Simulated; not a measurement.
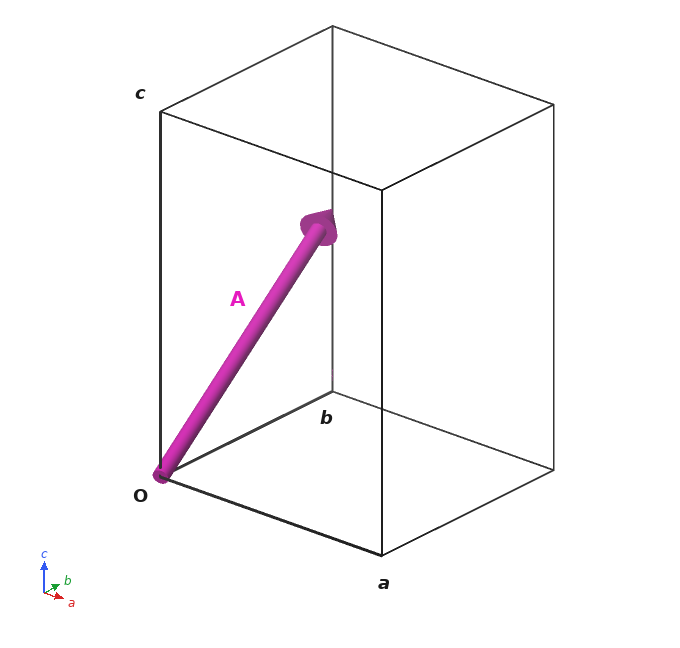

Crystal: ThNiGe, coordinates from a relaxation at fixed volume with the program, DFT PBEsol, scalar-relativistic, plane waves, PAW; the starting structure was generated, so it need not be a known form of this composition. The arrow starts at a corner of the unit cell and ends on its surface; where a tip isn't a corner, dashed lines run from it parallel to the axes. All values are computed from the atomic coordinates in the standard setting (tolerance 0.002 Å).

a = 4.132 Å, b = 4.132 Å, c = 3.947 Å, α = 90.00°, β = 90.00°, γ = 120.00°.

Question: Index the direction.

Answer: Arrow A runs from (0, 0, 0) to (0, 1, 1/2), so [0 2 1], in four indices [−2 4 −2 3].

Question: How long is the vector ua + vb + wc?

Answer: 9.159 Å.

Timing: the PBEsol fixed-volume relaxation behind this (3 atoms in its input) needed 13 s on 4 threads (processor not recorded). The program was a development build.
